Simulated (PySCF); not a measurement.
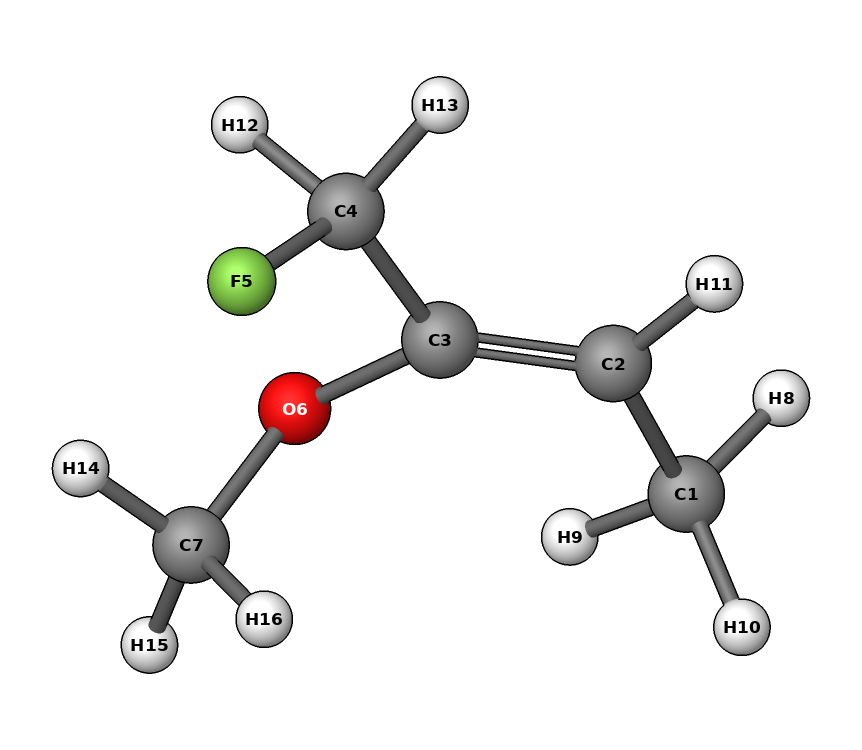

The questions are on isotropic NMR shieldings of the H atoms. Geometry: a frame of a GFN2-xTB molecular-dynamics simulation, not a minimum. Method: GIAO PBE0/pcSseg-1 NMR shielding, non-relativistic, gas phase (PySCF 2.14.0).

List the isotropic NMR shieldings of the H atoms.

```
atom  σ (ppm)
  H8    29.04
  H9    28.51
 H10    28.11
 H11    25.94
 H12    25.80
 H13    26.32
 H14    27.43
 H15    27.54
 H16    28.13
```

The PBE0/pcSseg-1 NMR shielding run behind this (16 atoms in its input) took 47 s on one thread (processor not recorded).
